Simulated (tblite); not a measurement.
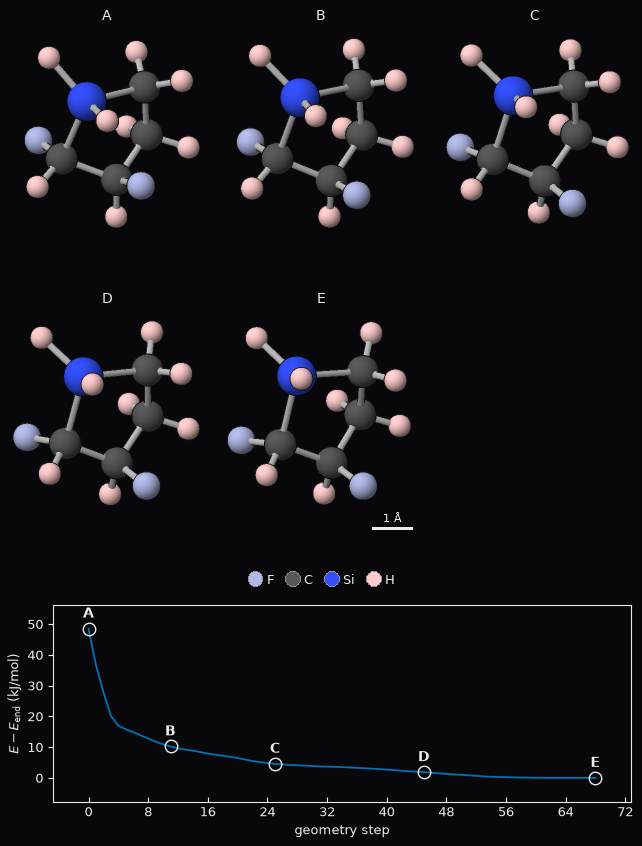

Frames of a relaxation of C4H8F2Si, marked on the history of the run. A ball-and-stick model, seen from a free direction.

Level of theory: tblite 0.8.0, GFN2-xTB geometry optimisation, gas phase. 

Question: What happens along the run?

Answer: The atom that moves furthest after the best rigid fit is an H atom (0.81 Å). Largest moves by element: H 0.81 Å, F 0.65 Å, C 0.26 Å, Si 0.25 Å. Some distances before and after: F–Si 2.532 → 3.278 Å, C–Si 1.885 → 1.929 Å, C–Si 1.870 → 1.907 Å, C–C 1.506 → 1.533 Å. Bond angles that change, for instance: C–C–Si 94.3° → 105.1°, F–C–H 115.3° → 105.9°, C–Si–H 108.1° → 114.2°. Among other motions, torsion angles change about C–Si by about 35°, C–Si by about 30°, C–C by about 25°. Over 68 geometry steps the energy falls by 48.5 kJ/mol. From step 0 to 11: an F atom moves most (0.26 Å), energy −38.3 kJ/mol. From step 11 to 25: an F atom moves most (0.29 Å), energy −5.65 kJ/mol. From step 25 to 45: an H atom moves most (0.27 Å), energy −2.71 kJ/mol. From step 45 to 68: an H atom moves most (0.23 Å), energy −1.87 kJ/mol.

Run time: the GFN2-xTB geometry optimisation behind this (15 atoms in its input) took 0.66 s (wall time) on one thread of Arm Neoverse N1, with a peak memory of 0.18 GiB. The host was shared with other jobs, which can slow a run.
